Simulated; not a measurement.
# SrMg6Zr: one candidate structure, part 2 of 3

Aim: relax SrMg6Zr from this start, ZrTiF6 type (Fm-3m, No. 225), and see where it ends.

DFT PBE, scalar-relativistic, plane waves, PAW. The steps go on from the part before.

### 3 Rough relaxation on the coarse mesh

Changes to input.yaml since step 2:

```diff
@@ -27 +27,6 @@
   eigenvalues: true
+relax:
+  adjacent_minimum: "off"
+  f_tol: 0.04
+  max_steps: 70
+  cell: { stress_tol: 0.4 }
```

Command:

```console
$ dft run input.yaml --threads 1 --pin off --max-ram 2560MiB --backend cpu --events-out ev --progress --plain --runs-dir out
```

Standard output:

```text
Warning: RAYON_NUM_THREADS=1 ignored (pool sized by the plan → 1); use --threads N
Engine: dft, x86_64-unknown-linux-gnu
[... 5 set-up lines as earlier in the session ...]
  parameter kappa = 0.804
  parameter beta = 0.06672455060314922
  exchange = pbe_x(kappa = kappa, mu = beta*pi^2/3)
  correlation = pbe_c(beta = beta)
Crystal: 8 atoms, lattice volume = 239.294 Å³
Basis set: ecut = 420 eV, 4645 PW (Γ), exchange–correlation on 96×96×96 points (8 copies of the dense FFT grid, shifted against one another)
Bands: 50, of which v1, the nominal top of the filled ones, is band 41 counted from 1 (40 counted from 0)
Symmetry: 48 space group operations
Space group: Fm-3m (ITA 225), of the structure as read, at distance tolerance 6.2e-5 Å
k-points: 8 of 64
Non-local potential: Sr, projectors of the file, l = 0: 3, l = 1: 2, l = 2: 2
Non-local potential: Mg, projectors of the file, l = 0: 3, l = 1: 2, l = 2: 1
Non-local potential: Zr, projectors of the file, l = 0: 3, l = 1: 2, l = 2: 2, l = 3: 2
PAW form: soft (Blöchl's): semilocal exchange-correlation on the pseudo side does not see the compensation charge
PAW one-centre angular grid: Sr, 110 points (default); XC on 64 Gauss nodes
PAW one-centre angular grid: Mg, 110 points (default); XC on 64 Gauss nodes
PAW one-centre angular grid: Zr, 590 points (default); XC on 64 Gauss nodes
Initial density: superposition of atomic densities (neutral atoms: chi_scale 0, normalization atom), corrected by the library's trained network
Initial wavefunctions: pseudopotential atomic-orbital guess
Functional: x = pbe(κ = 0.804, μ = 0.2195149727645171), c = pbe(β = 0.06672455060314922)
SCF iter   1: F=—  HF=-19251.638749 eV  |F-HF|=—  |Δ(HF+E_count)|=         —  Δρ=1.00e-2  dr2=1.16e0  ethr=1.77e-3  ⟨swp⟩=9.0  Hψ=1935  notcnv=0
preconditioner: auto → LDOS  [metal: Δε(μ)=0.080 eV  Ē_g=2.735 eV  σ=0.100 eV  W_gap=0.43  n_scr=58 (ndim 8)  ℏωp=10.2 eV  f_vac=0.111  D(μ)=14.31/eV (n_scr^D=136)  β→1.0]
SCF iter   2: F=—  HF=-19251.740811 eV  |F-HF|=—  |Δ(HF+E_count)|=   1.02e-1  Δρ=1.54e-2  dr2=3.67e0  ethr=1.41e-3  ⟨swp⟩=2.1  Hψ=517  notcnv=0  defer=18  recentre
SCF iter   3: F=—  HF=-19251.619457 eV  |F-HF|=—  |Δ(HF+E_count)|=   1.21e-1  Δρ=3.89e-3  dr2=1.24e-1  ethr=1.41e-3  ⟨swp⟩=2.0  Hψ=487  notcnv=0  defer=18
SCF iter   4: F=—  HF=-19251.617007 eV  |F-HF|=—  |Δ(HF+E_count)|=   2.45e-3  Δρ=1.32e-3  dr2=7.88e-3  ethr=1.52e-4  ⟨swp⟩=2.0  Hψ=457  notcnv=0  defer=18
SCF iter   5: F=—  HF=-19251.617063 eV  |F-HF|=—  |Δ(HF+E_count)|=   5.64e-5  Δρ=6.99e-4  dr2=2.11e-3  ethr=9.61e-6  ⟨swp⟩=2.0  Hψ=507  notcnv=0  defer=18
SCF iter   6: F=—  HF=-19251.617054 eV  |F-HF|=—  |Δ(HF+E_count)|=   9.36e-6  Δρ=3.70e-4  dr2=1.06e-3  ethr=2.57e-6  ⟨swp⟩=2.0  Hψ=475  notcnv=0  defer=18
SCF iter   7: F=—  HF=-19251.617026 eV  |F-HF|=—  |Δ(HF+E_count)|=   2.72e-5  Δρ=1.10e-4  dr2=2.83e-5  ethr=1.29e-6  ⟨swp⟩=2.2  Hψ=478  notcnv=0  defer=18
SCF iter   8: F=—  HF=-19251.616918 eV  |F-HF|=—  |Δ(HF+E_count)|=   1.08e-4  Δρ=2.53e-5  dr2=4.44e-6  ethr=3.46e-8  ⟨swp⟩=2.0  Hψ=743  notcnv=0  defer=17
SCF iter   9: F=—  HF=-19251.616919 eV  |F-HF|=—  |Δ(HF+E_count)|=   9.63e-7  Δρ=8.21e-6  dr2=4.55e-7  ethr=5.42e-9  ⟨swp⟩=2.0  Hψ=455  notcnv=0  defer=17
SCF iter  10: F=—  HF=-19251.616919 eV  |F-HF|=—  |Δ(HF+E_count)|=   8.20e-8  Δρ=3.80e-6  dr2=1.83e-7  ethr=1.22e-10  ⟨swp⟩=10.9  Hψ=1582  notcnv=0
SCF iter  11: F=-19251.616919 eV  HF=-19251.616919 eV  |F-HF|=1.46e-8  |Δ(HF+E_count)|=   1.18e-9  Δρ=1.27e-6  dr2=1.78e-8  ethr=1.22e-10  ⟨swp⟩=4.0  Hψ=1115  notcnv=0
SCF 1 converged in 11 iterations: F = -19251.616919 eV  dr2 = 1.78e-8
relax step   1: F+E_penalty+E_count = -19251.61691901 eV  Δ(F+E_penalty+E_count) = +0.000e0 eV  max|allowed force component| = 1.833e0 eV/Å  Δτ_max = 0.0000 Å  P = +17.306 GPa  Ω = 239.294 Å³  (11 SCF iters, dr2 threshold 1.00e-7 eV, accepted)
Crystal: 8 atoms, lattice volume = 276.240 Å³
Basis set: ecut = 420 eV, 5329 PW (Γ), exchange–correlation on 96×96×96 points (8 copies of the dense FFT grid, shifted against one another)
Initial density: handed on by an earlier stage of this run
Initial wavefunctions: those handed on with the density
SCF iter   1: F=—  HF=-19255.647527 eV  |F-HF|=—  |Δ(HF+E_count)|=         —  Δρ=1.40e-2  dr2=3.35e0  ethr=3.10e-3  ⟨swp⟩=7.5  Hψ=1590  notcnv=0
preconditioner: auto → LDOS  [metal: Δε(μ)=0.041 eV  Ē_g=2.643 eV  σ=0.100 eV  W_gap=0.23  n_scr=58 (ndim 8)  ℏωp=9.5 eV  f_vac=0.107  D(μ)=9.43/eV (n_scr^D=64)  β→1.0]
SCF iter   2: F=—  HF=-19255.643992 eV  |F-HF|=—  |Δ(HF+E_count)|=   3.54e-3  Δρ=1.94e-2  dr2=7.49e0  ethr=3.10e-3  ⟨swp⟩=2.9  Hψ=571  notcnv=0  defer=20
SCF iter   3: F=—  HF=-19255.382308 eV  |F-HF|=—  |Δ(HF+E_count)|=   2.62e-1  Δρ=3.72e-3  dr2=1.27e-1  ethr=3.10e-3  ⟨swp⟩=2.1  Hψ=419  notcnv=0  defer=20
SCF iter   4: F=—  HF=-19255.382103 eV  |F-HF|=—  |Δ(HF+E_count)|=   2.05e-4  Δρ=2.71e-3  dr2=1.20e-1  ethr=1.55e-4  ⟨swp⟩=2.1  Hψ=495  notcnv=0  defer=20
SCF iter   5: F=—  HF=-19255.379814 eV  |F-HF|=—  |Δ(HF+E_count)|=   2.29e-3  Δρ=9.24e-4  dr2=1.32e-2  ethr=1.46e-4  ⟨swp⟩=1.0  Hψ=380  notcnv=0  defer=20
SCF iter   6: F=—  HF=-19255.379470 eV  |F-HF|=—  |Δ(HF+E_count)|=   3.45e-4  Δρ=3.65e-4  dr2=1.72e-3  ethr=1.61e-5  ⟨swp⟩=1.5  Hψ=384  notcnv=0  defer=20
SCF iter   7: F=—  HF=-19255.379430 eV  |F-HF|=—  |Δ(HF+E_count)|=   3.91e-5  Δρ=1.25e-4  dr2=2.05e-4  ethr=2.10e-6  ⟨swp⟩=1.8  Hψ=420  notcnv=0  defer=20
SCF iter   8: F=—  HF=-19255.379310 eV  |F-HF|=—  |Δ(HF+E_count)|=   1.21e-4  Δρ=4.27e-5  dr2=2.07e-5  ethr=2.50e-7  ⟨swp⟩=1.8  Hψ=418  notcnv=0  defer=20
SCF iter   9: F=—  HF=-19255.379309 eV  |F-HF|=—  |Δ(HF+E_count)|=   6.10e-7  Δρ=9.02e-6  dr2=8.13e-7  ethr=2.52e-8  ⟨swp⟩=2.0  Hψ=408  notcnv=0  defer=20
SCF iter  10: F=-19255.379309 eV  HF=-19255.379309 eV  |F-HF|=9.35e-9  |Δ(HF+E_count)|=   1.66e-9  Δρ=2.12e-6  dr2=2.04e-8  ethr=9.76e-10  ⟨swp⟩=10.9  Hψ=1559  notcnv=0
SCF 2 converged in 10 iterations: F = -19255.379309 eV  dr2 = 2.04e-8
relax step   2: F+E_penalty+E_count = -19255.37930936 eV  Δ(F+E_penalty+E_count) = -3.762e0 eV  max|allowed force component| = 1.248e0 eV/Å  Δτ_max = 0.0625 Å  P = +10.793 GPa  Ω = 276.240 Å³  energy of the carried Pulay correction = -1.097e-3 eV  (10 SCF iters, dr2 threshold 8.00e-7 eV, accepted)
Crystal: 8 atoms, lattice volume = 316.573 Å³
Basis set: ecut = 420 eV, 6183 PW (Γ), exchange–correlation on 96×96×96 points (8 copies of the dense FFT grid, shifted against one another)
iter 1 solved again at ethr=2.87e-3 eV; its pass at ethr=3.10e-3 eV (dr2=2.35e0 eV) is discarded
SCF iter   1: F=—  HF=-19258.220396 eV  |F-HF|=—  |Δ(HF+E_count)|=         —  Δρ=1.03e-2  dr2=2.31e0  ethr=2.87e-3  ⟨swp⟩=1.0  Hψ=2028  notcnv=0
preconditioner: auto → LDOS  [metal: Δε(μ)=0.033 eV  Ē_g=2.545 eV  σ=0.100 eV  W_gap=0.18  n_scr=58 (ndim 8)  ℏωp=8.9 eV  f_vac=0.127  D(μ)=12.14/eV (n_scr^D=112)  β→1.0]
SCF iter   2: F=—  HF=-19258.070017 eV  |F-HF|=—  |Δ(HF+E_count)|=   1.50e-1  Δρ=7.04e-3  dr2=8.75e-1  ethr=2.81e-3  ⟨swp⟩=2.9  Hψ=515  notcnv=0
SCF iter   3: F=—  HF=-19258.043140 eV  |F-HF|=—  |Δ(HF+E_count)|=   2.69e-2  Δρ=1.98e-3  dr2=6.88e-2  ethr=1.07e-3  ⟨swp⟩=2.1  Hψ=493  notcnv=0  defer=4
SCF iter   4: F=—  HF=-19258.040350 eV  |F-HF|=—  |Δ(HF+E_count)|=   2.79e-3  Δρ=5.26e-4  dr2=1.16e-3  ethr=8.39e-5  ⟨swp⟩=1.9  Hψ=435  notcnv=0  defer=4
SCF iter   5: F=—  HF=-19258.040749 eV  |F-HF|=—  |Δ(HF+E_count)|=   3.99e-4  Δρ=2.94e-4  dr2=5.67e-4  ethr=1.41e-6  ⟨swp⟩=2.1  Hψ=672  notcnv=0  defer=4
SCF iter   6: F=—  HF=-19258.040662 eV  |F-HF|=—  |Δ(HF+E_count)|=   8.72e-5  Δρ=2.40e-4  dr2=5.86e-4  ethr=6.91e-7  ⟨swp⟩=1.4  Hψ=467  notcnv=0  defer=4
SCF iter   7: F=—  HF=-19258.040640 eV  |F-HF|=—  |Δ(HF+E_count)|=   2.20e-5  Δρ=1.02e-4  dr2=7.09e-5  ethr=6.91e-7  ⟨swp⟩=1.6  Hψ=405  notcnv=0  defer=4
SCF iter   8: F=—  HF=-19258.040636 eV  |F-HF|=—  |Δ(HF+E_count)|=   3.73e-6  Δρ=1.93e-5  dr2=2.06e-6  ethr=8.64e-8  ⟨swp⟩=2.0  Hψ=499  notcnv=0  defer=4
SCF iter   9: F=—  HF=-19258.040637 eV  |F-HF|=—  |Δ(HF+E_count)|=   8.47e-7  Δρ=8.20e-6  dr2=1.02e-6  ethr=9.76e-10  ⟨swp⟩=8.4  Hψ=1708  notcnv=0
SCF iter  10: F=-19258.040637 eV  HF=-19258.040637 eV  |F-HF|=3.86e-8  |Δ(HF+E_count)|=   3.11e-8  Δρ=1.84e-6  dr2=5.06e-8  ethr=9.76e-10  ⟨swp⟩=4.0  Hψ=1157  notcnv=0
SCF 3 converged in 10 iterations: F = -19258.040637 eV  dr2 = 5.06e-8
relax step   3: F+E_penalty+E_count = -19258.04063710 eV  Δ(F+E_penalty+E_count) = -2.661e0 eV  max|allowed force component| = 5.120e-1 eV/Å  Δτ_max = 0.0901 Å  P = +6.730 GPa  Ω = 316.573 Å³  energy of the carried Pulay correction = -2.129e-3 eV  (10 SCF iters, dr2 threshold 8.00e-7 eV, accepted)
[... from here on, the SCF cycles and remarks between the steps are left out ...]
relax step   4: F+E_penalty+E_count = -19259.59919603 eV  Δ(F+E_penalty+E_count) = -1.559e0 eV  max|allowed force component| = 1.403e-1 eV/Å  Δτ_max = 0.0586 Å  P = +3.927 GPa  Ω = 360.532 Å³  energy of the carried Pulay correction = -3.100e-3 eV  (9 SCF iters, dr2 threshold 8.00e-7 eV, accepted)
relax step   5: F+E_penalty+E_count = -19260.44303244 eV  Δ(F+E_penalty+E_count) = -8.438e-1 eV  max|allowed force component| = 3.932e-2 eV/Å  Δτ_max = 0.0319 Å  P = +1.670 GPa  Ω = 408.488 Å³  energy of the carried Pulay correction = -4.014e-3 eV  (8 SCF iters, dr2 threshold 8.00e-7 eV, accepted)
relax step   6: F+E_penalty+E_count = -19260.64810531 eV  Δ(F+E_penalty+E_count) = -2.051e-1 eV  max|allowed force component| = 4.277e-2 eV/Å  Δτ_max = 0.0220 Å  P = -0.206 GPa  Ω = 452.436 Å³  energy of the carried Pulay correction = -4.744e-3 eV  (9 SCF iters, dr2 threshold 8.00e-7 eV, accepted)
relax step   7: F+E_penalty+E_count = -19260.65157522 eV  Δ(F+E_penalty+E_count) = -3.470e-3 eV  max|allowed force component| = 1.119e-2 eV/Å  Δτ_max = 0.0028 Å  P = +0.011 GPa  Ω = 447.784 Å³  energy of the carried Pulay correction = -4.671e-3 eV  (8 SCF iters, dr2 threshold 1.14e-7 eV, accepted)
relax step   8: F+E_penalty+E_count = -19261.07968096 eV  Δ(F+E_penalty+E_count) = -4.281e-1 eV  max|allowed force component| = 1.188e-2 eV/Å  Δτ_max = 0.0000 Å  P = +1.335 GPa  Ω = 447.784 Å³  stress off target by 1.33e0 GPa  SCF on the basis re-selected at this cell (its energy is not comparable with the rows above)  (9 SCF iters)
relax step   9: F+E_penalty+E_count = -19261.27634640 eV  Δ(F+E_penalty+E_count) = -1.967e-1 eV  max|allowed force component| = 3.900e-2 eV/Å  Δτ_max = 0.0139 Å  P = +0.695 GPa  Ω = 478.915 Å³  energy of the carried Pulay correction = -5.481e-4 eV  (8 SCF iters, dr2 threshold 8.00e-7 eV, accepted)
relax step  10: F+E_penalty+E_count = -19261.38110310 eV  Δ(F+E_penalty+E_count) = -1.048e-1 eV  max|allowed force component| = 5.862e-2 eV/Å  Δτ_max = 0.0612 Å  P = -0.014 GPa  Ω = 538.211 Å³  energy of the carried Pulay correction = -2.079e-3 eV  (9 SCF iters, dr2 threshold 8.00e-7 eV, accepted)
relax step  11: F+E_penalty+E_count = -19261.38553641 eV  Δ(F+E_penalty+E_count) = -4.433e-3 eV  max|allowed force component| = 1.647e-2 eV/Å  Δτ_max = 0.0139 Å  P = +0.005 GPa  Ω = 532.579 Å³  energy of the carried Pulay correction = -1.945e-3 eV  (7 SCF iters, dr2 threshold 2.15e-7 eV, accepted)
Basis set: ecut = 420 eV, 10417 PW (Γ), exchange–correlation on 128×128×128 points (8 copies of the dense FFT grid, shifted against one another)
iter 1 solved again at ethr=1.69e-5 eV; its pass at ethr=3.10e-3 eV (dr2=1.38e-2 eV) is discarded
SCF iter   1: F=—  HF=-19261.385899 eV  |F-HF|=—  |Δ(HF+E_count)|=         —  Δρ=7.44e-5  dr2=2.66e-6  ethr=1.69e-5  ⟨swp⟩=3.0  Hψ=2621  notcnv=0
eigensolver tolerance schedule: the retry pair's looser diagonalisation over-reported the residual by 5198.70 of it (diagonalisation noise at an unbounded share of the residual, at the tolerance the schedule requests for it); recorded, not acted on — ethr = c·dr2/N_el stays at c = 1.0e-1
preconditioner: auto → LDOS  [metal: Δε(μ)=0.011 eV  Ē_g=2.222 eV  σ=0.100 eV  W_gap=0.06  n_scr=64 (ndim 8)  ℏωp=6.8 eV  f_vac=0.253  D(μ)=19.21/eV (n_scr^D=168)  β→1.0]
SCF iter   2: F=—  HF=-19261.387636 eV  |F-HF|=—  |Δ(HF+E_count)|=   1.74e-3  Δρ=1.13e-5  dr2=8.11e-7  ethr=3.25e-9  ⟨swp⟩=4.0  Hψ=931  notcnv=0
SCF iter   3: F=—  HF=-19261.387635 eV  |F-HF|=—  |Δ(HF+E_count)|=   1.06e-6  Δρ=3.37e-6  dr2=1.15e-7  ethr=9.89e-10  ⟨swp⟩=2.0  Hψ=732  notcnv=0
SCF iter   4: F=—  HF=-19261.387636 eV  |F-HF|=—  |Δ(HF+E_count)|=   1.30e-6  Δρ=1.22e-6  dr2=8.33e-9  ethr=1.41e-10  ⟨swp⟩=3.2  Hψ=812  notcnv=0
SCF iter   5: F=—  HF=-19261.387636 eV  |F-HF|=—  |Δ(HF+E_count)|=   2.55e-9  Δρ=5.90e-7  dr2=5.99e-9  ethr=6.24e-12  ⟨swp⟩=7.4  Hψ=1509  notcnv=0
SCF iter   6: F=-19261.387636 eV  HF=-19261.387636 eV  |F-HF|=1.28e-9  |Δ(HF+E_count)|=  3.97e-10  Δρ=3.81e-7  dr2=2.03e-9  ethr=6.24e-12  ⟨swp⟩=4.0  Hψ=1171  notcnv=0
SCF 12 converged in 6 iterations: F = -19261.387636 eV  dr2 = 2.03e-9
relax step  12: F+E_penalty+E_count = -19261.38763588 eV  Δ(F+E_penalty+E_count) = -2.099e-3 eV  max|allowed force component| = 1.642e-2 eV/Å  Δτ_max = 0.0000 Å  P = +0.010 GPa  Ω = 532.579 Å³  stress off target by 1.02e-2 GPa  SCF on the basis re-selected at this cell (its energy is not comparable with the rows above)  (6 SCF iters)
basis re-selected at this cell: Δ(F+E_penalty+E_count) = -2.099e-3 eV, ΔP = +0.005 GPa vs the last step (what re-selecting the basis moved, of the pressure what is left beyond the Pulay correction that the steps carried, after the strain that the cell walked since its last selection, with what the two solves' SCF thresholds leave and, on support functions, any second-order correction that the steps lacked; it is no measure of the basis error at this ecutwfc). The dense FFT grid was sized anew with the basis: this SCF ran on 64×64×64 points, the steps before it on 60×60×60, so part of this shift can come from that change (see relax.cell in the input reference). This SCF's stress stands 1.02e-2 GPa from its target on what of the cell is left free (relax.cell.stress_tol is 4.00e-1 GPa) and its largest allowed force component is 1.64e-2 eV/Å (relax.f_tol is 4.00e-2 eV/Å): within both
SCF converged after 6 iterations
Free energy (F): -19261.387636 eV
Harris-Foulkes:  -19261.387636 eV  (|F-HF|=1.28e-9)
Internal energy: -19261.291565 eV  (E = F + TS)
E sigma→0 (E₀):  -19261.339600 eV
Entropy (-TS):   -0.096071 eV (-12.009 meV/atom)
Fermi energy:    0.523709 eV
--- Per-component energies (eV) ---
  E_band       = -2892.937127
  E_kinetic    = 1010.865140
  E_local      = -15787.335584  (includes V_loc(G=0)·N_el)
  E_nonlocal   = 867.163149
  E_hartree    = 5935.236093
  E_xc         = -489.694699
  E_vxc        = -551.885533  (∫ρ·V_xc dr)
  E_paw        = -7409.706266  (= ΣΔE_a)
  E_vpaw       = -302.217037  (= ΣTr[D̂ρ^β])
  E_aug_tail   = 0.000005  (compensation charges beyond the density's cutoff)
  E_ewald      = -3387.819403
  E_smearing   = -0.096071  (= −TS)
  E_closure    = -0.000000  (closes the sum)
  Σ components = -19261.387636   (vs F -19261.387636, Δ=0.00e0)
--- Forces (eV/Å), atoms counted from 1 ---
  atom   1  Sr     0.00000000    -0.00000000    -0.00000000
  atom   2  Mg     0.00000000    -0.00000000    -0.01642163
  atom   3  Mg    -0.00000000     0.00000000     0.01642163
  atom   4  Mg    -0.01642163     0.00000000     0.00000000
  atom   5  Mg     0.01642163    -0.00000000    -0.00000000
  atom   6  Mg    -0.00000000    -0.01642163     0.00000000
  atom   7  Mg    -0.00000000     0.01642163    -0.00000000
  atom   8  Zr     0.00000000    -0.00000000    -0.00000000
  max |Σ_I F_I| component: 4.34e-18 eV/Å
--- Stress (GPa, compression-positive) ---
        0.010175       0.000000      -0.000000
        0.000000       0.010175       0.000000
       -0.000000       0.000000       0.010175
  P = ⅓ Tr σ = 0.0102 GPa (0.102 kbar)
--- Band table (eV; the first three rows and the last of 8) ---
  k-point 0: bands = ["-75.7376", "-75.7376", "-75.7376", "-75.7376", "-75.7376", "-75.7376", "-48.2362", "-42.5002", "-42.5002", "-42.5002", "-42.5000", "-42.5000", "-42.5000", "-42.5000", "-42.5000", "-42.5000", "-42.4998", "-42.4998", "-42.4998", "-42.4973", "-42.4973", "-42.4973", "-42.4970", "-42.4970", "-42.4969", "-36.4130", "-26.3235", "-26.3235", "-26.3235", "-18.3998", "-18.3998", "-18.3998", "-3.1945", "-1.0492", "-1.0492", "-1.0492", "-0.9822", "-0.8555", "-0.8555", "0.3188", "0.3188", "0.3188", "1.0638", "1.0638", "1.0638", "1.0798", "1.0798", "1.8787", "1.8787", "1.8787"]
  k-point 1: bands = ["-75.7376", "-75.7376", "-75.7376", "-75.7376", "-75.7376", "-75.7376", "-48.2362", "-42.5002", "-42.5002", "-42.5002", "-42.5000", "-42.5000", "-42.5000", "-42.5000", "-42.5000", "-42.5000", "-42.4998", "-42.4998", "-42.4998", "-42.4973", "-42.4973", "-42.4973", "-42.4970", "-42.4970", "-42.4969", "-36.4130", "-26.3235", "-26.3235", "-26.3235", "-18.3998", "-18.3998", "-18.3998", "-3.0804", "-1.7869", "-1.0558", "-1.0558", "-0.9039", "-0.9039", "-0.2642", "0.4224", "0.4224", "0.4308", "0.8278", "0.9704", "0.9704", "1.2992", "1.2992", "1.8114", "1.8114", "1.8821"]
  k-point 2: bands = ["-75.7376", "-75.7376", "-75.7376", "-75.7376", "-75.7376", "-75.7376", "-48.2362", "-42.5002", "-42.5002", "-42.5002", "-42.5000", "-42.5000", "-42.5000", "-42.5000", "-42.5000", "-42.5000", "-42.4998", "-42.4998", "-42.4998", "-42.4973", "-42.4973", "-42.4973", "-42.4970", "-42.4970", "-42.4969", "-36.4130", "-26.3235", "-26.3235", "-26.3235", "-18.3998", "-18.3998", "-18.3998", "-2.8999", "-2.2026", "-1.0530", "-1.0530", "-0.9585", "-0.9585", "0.1569", "0.2958", "0.5273", "0.5273", "0.8600", "1.0036", "1.0036", "1.3787", "1.3787", "1.7573", "1.7573", "1.8379"]
  k-point 7: bands = ["-75.7376", "-75.7376", "-75.7376", "-75.7376", "-75.7376", "-75.7376", "-48.2362", "-42.5002", "-42.5002", "-42.5002", "-42.5000", "-42.5000", "-42.5000", "-42.5000", "-42.5000", "-42.5000", "-42.4998", "-42.4998", "-42.4998", "-42.4973", "-42.4973", "-42.4973", "-42.4970", "-42.4970", "-42.4969", "-36.4130", "-26.3235", "-26.3235", "-26.3235", "-18.3998", "-18.3998", "-18.3998", "-2.8529", "-2.0802", "-1.3569", "-1.3569", "-0.9391", "-0.8893", "0.3020", "0.4752", "0.4752", "0.6356", "0.6531", "1.0191", "1.3449", "1.4973", "1.4973", "1.8965", "1.9149", "1.9149"]
--- Relaxed structure (10 steps of the walk, 10 accepted, 2 SCFs on fresh bases) ---
  F+E_penalty+E_count = -19261.38763588 eV   max|allowed force component| = 1.642e-2 eV/Å   (the final SCF, on the basis selected at the relaxed cell)
  cell:  # Å, volume = 532.5795 Å³
    - [1.8231875287160482e-33, 6.4335617725585275, 6.4335617725585275]
    - [6.4335617725585275, -3.0643883098542078e-33, 6.4335617725585275]
    - [6.4335617725585275, 6.4335617725585275, -5.780062649815934e-34]
  atoms:
    - { symbol: Sr, position: [1.166144701147984e-18, -9.901228594652407e-20, 5.500682552585225e-20] }
    - { symbol: Mg, position: [0.27657510516019856, 0.27657510516019856, 0.7234248948398014] }
    - { symbol: Mg, position: [0.7234248948398014, 0.7234248948398014, 0.27657510516019856] }
    - { symbol: Mg, position: [0.7234248948398014, 0.27657510516019856, 0.27657510516019856] }
    - { symbol: Mg, position: [0.27657510516019856, 0.7234248948398014, 0.7234248948398014] }
    - { symbol: Mg, position: [0.27657510516019856, 0.7234248948398014, 0.27657510516019856] }
    - { symbol: Mg, position: [0.7234248948398014, 0.27657510516019856, 0.7234248948398014] }
    - { symbol: Zr, position: [0.5, 0.5, 0.5] }
```

Run time: 73 s. Hardware: 1 thread of Intel Xeon Platinum 8488C (Sapphire Rapids), shared host; peak memory 0.81 GiB.

Relaxation path:

```
step  energy from step 1 (eV/cell)  largest force component (eV/Å)  pressure (GPa)  volume (Å³)
   1                        0.0000                          1.8329           17.31       239.29
   2                       -3.7624                          1.2475           10.79       276.24
   3                       -6.4237                          0.5120            6.73       316.57
   4                       -7.9823                          0.1403            3.93       360.53
   5                       -8.8261                          0.0393            1.67       408.49
   6                       -9.0312                          0.0428           -0.21       452.44
   7                       -9.0347                          0.0112            0.01       447.78
   8                       -9.4628                          0.0119            1.33       447.78
   9                       -9.6594                          0.0390            0.70       478.92
  10                       -9.7642                          0.0586           -0.01       538.21
  11                       -9.7686                          0.0165            0.00       532.58
  12                       -9.7707                          0.0164            0.01       532.58
```

Step 1 is the start. Steps 8, 12 each repeat the geometry before them on a plane-wave basis chosen anew, so the energy can jump there without any move.

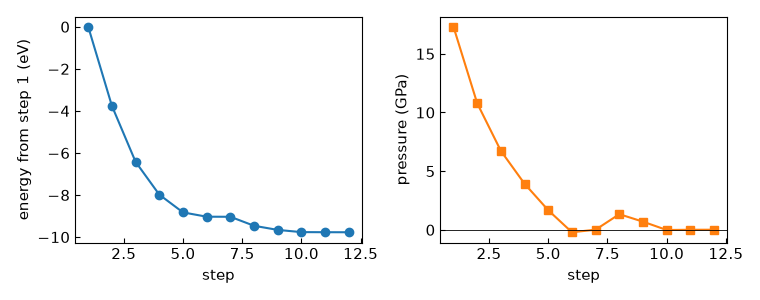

Energy and pressure along the relaxation.

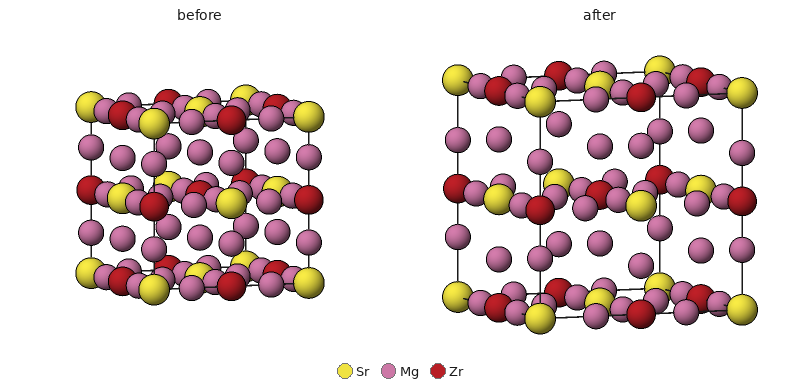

The structure before (left) and after (right) the relaxation, drawn at the same scale.

Lengths and angles in the start's conventional setting:

|  | before | after | change |
| --- | --- | --- | --- |
| a (Å) | 9.855 | 12.867 | +30.6 % |
| b (Å) | 9.855 | 12.867 | +30.6 % |
| c (Å) | 9.855 | 12.867 | +30.6 % |
| volume (Å³/atom) | 29.91 | 66.57 | +122.6 % |
| shortest distance (Å) | 2.397 | 2.875 | +20.0 % |
| space group (0.01 Å) | Fm-3m | Fm-3m | same |

The run keeps the 48 symmetry operations of the start, so it could not have lowered the symmetry.

(Continued in part 3 of 3.)
